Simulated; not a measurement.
# Bond angles in amorphous Ta₂O₅

Amorphous Ta₂O₅ at 6.97 g/cm³. 84 atoms were held at 3200 K for 0.7 ps with the machine-learned potential MACE-MP-0b2 and cooled to 300 K within 2.7 ps, which gives the atoms little time to settle. After that cell and atoms were relaxed with PBE, which took the density from 7.20 to 6.97 g/cm³.

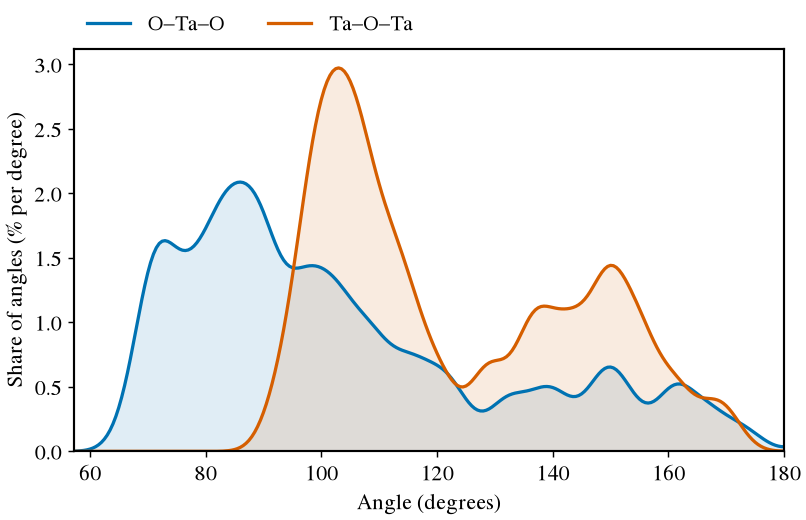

The O–Ta–O angles average 103.9° with a standard deviation of 28.1°; 15 of the 24 Ta atoms have six neighbours, 4 five, 3 seven and 2 four, counted to 2.8 Å. The Ta–O–Ta angles average 122.8° with a standard deviation of 22.3°. The curves are smoothed by 3°.

Values given without a source come from calculations.

Run time: 4.7 min on 4 threads of Arm Neoverse V2, shared host (cell relaxation, PBE, Ta2O5, 84 atoms, k-mesh 1×1×1, cutoff 420 eV).
